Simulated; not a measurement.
## Electronic structure of F2H2S2Zr (SMILES [F][Zr]([F])([SH])[SH]) in real space

Input file:

```
crystal:
  periodic: [false, false, false]
  atoms:
    - {symbol: F, position_ang: [-0.177712, -2.259004, -0.575021]}
    - {symbol: Zr, position_ang: [0.221277, -0.605949, 0.246299]}
    - {symbol: F, position_ang: [1.254172, -0.731726, 1.822255]}
    - {symbol: S, position_ang: [-1.941348, 0.430092, 0.677766]}
    - {symbol: S, position_ang: [1.498431, 0.842611, -1.239308]}
    - {symbol: H, position_ang: [-1.336152, 1.512361, 1.207421]}
    - {symbol: H, position_ang: [0.542531, 0.743616, -2.185113]}
basis:
  gaussian: {orbitals: def2-TZVPP}
hamiltonian: {xc: pbe0, dispersion: d4}
output: {orbitals: {seedname: orbitals}}
```

Command:

```sh
dft run in.yaml --threads 4 --pin off --events-out ev --progress --plain --max-ram 10444MiB
```

Geometry: PBE0-D4/def2-TZVP; core potentials replace the inner electrons of Zr.

These are results of RKS PBE0-D4/def2-TZVPP, not measurements.

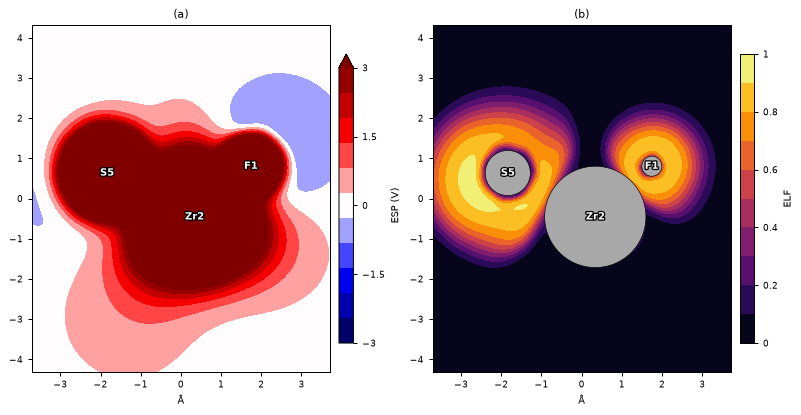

Figure 1. (a) molecular electrostatic potential; (b) electron localisation function on the plane of atoms F1, Zr2 and S5. Grey discs cover the atomic cores in the ELF map.

> Describe what can be read from this map.

- Atoms in the plane: F, Zr and S.
- Zr–F (1.89 Å): the ELF peaks at about 0.85 in the valence shell of F, 0.5 Å from its nucleus, and drops to about 0.25 between the two atoms.
- Zr–S (2.44 Å): the ELF peaks at about 0.85 in the valence shell of S, 0.9 Å from its nucleus, and is about 0.50 at the midpoint.
- In this plane, outside the dense part of the molecule, the potential is most negative (−0.8 V) near F1.

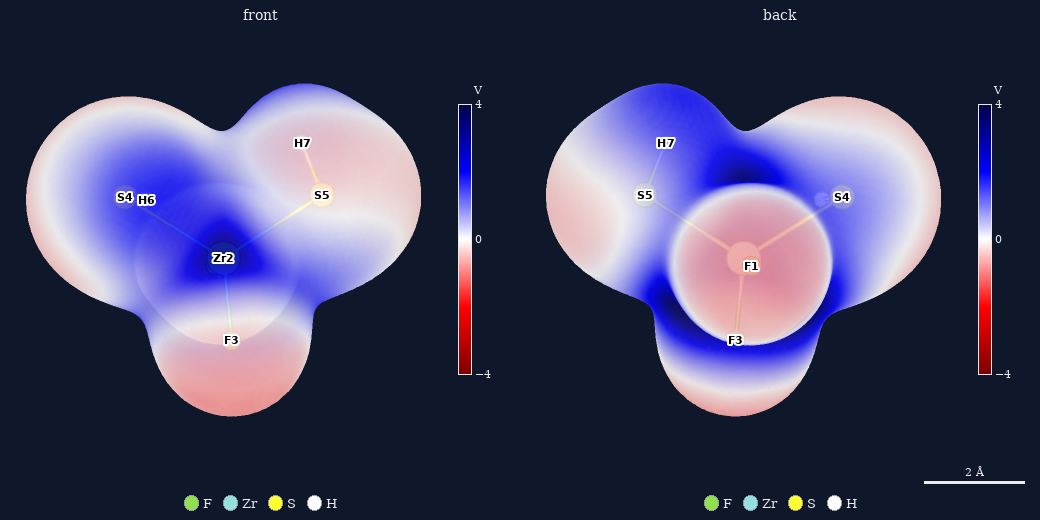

Figure 2. The electrostatic potential painted on the density surface at 0.002 e/bohr³, seen from the front and from behind; red is negative and blue positive.

> Where is the surface potential most negative and most positive?

The most negative region (about −0.8 V, or −18 kcal/mol for a unit charge) lies over F1 and F3, the most positive (about +3.6 V, or +83 kcal/mol for a unit charge) over Zr2.

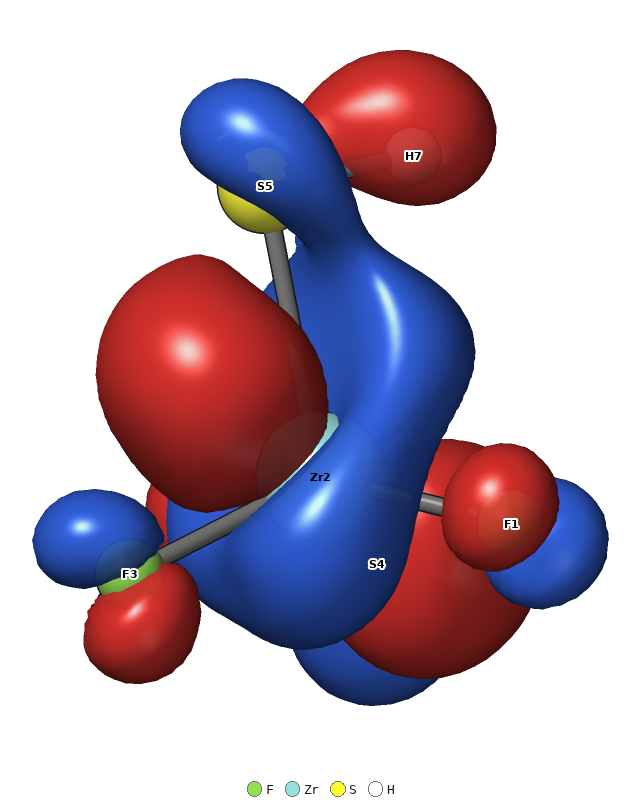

Figure 3. The LUMO at ±0.08 Å⁻³ᐟ² (red and blue are the two phases), seen at an oblique angle.

> What is the character of this orbital?

It lies mainly on Zr2 (about 70 %), S4 (about 10 %) and S5 (about 10 %). Its energy is −2.16 eV.

Cost: the PBE0-D4/def2-TZVPP single point behind this (7 atoms in its input) took 2.4 s on 4 threads of Arm Neoverse V2. The host was shared, so the time is rough. The program was a development build.
